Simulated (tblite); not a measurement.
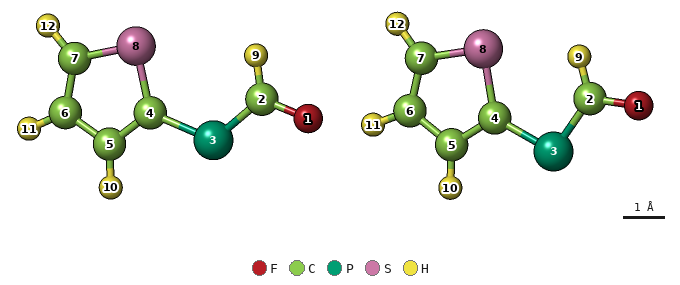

Two geometries of C$_{5}$H$_{4}$FPS, drawn at one scale. One is the start of a relaxation, the other its converged end. A ball-and-stick model, seen at a tilt.

Theory: GFN2-xTB geometry optimisation, gas phase in tblite. 

### Which of the two is the end point?

The right one is the relaxed one. The largest move after the best rigid fit is that of H9, 0.46 Å. By element the largest moves are H 0.46 Å, F 0.41 Å, C 0.32 Å, P 0.28 Å, S 0.21 Å. Near-neighbour distances that change, for instance: P3–C4 1.852 → 1.798 Å, C4–S8 1.704 → 1.743 Å, C6–C7 1.381 → 1.359 Å, C5–C6 1.429 → 1.407 Å. Among the angles between lasting bonds that change: C2–P3–C4 121.0° → 100.2°, P3–C2–H9 120.6° → 127.8°, F1–C2–H9 117.5° → 111.8°. After 33 geometry steps the energy has fallen by 0.570 eV. Cost: 0.18 s on 1 thread of Arm Neoverse V2, with other jobs on the host.
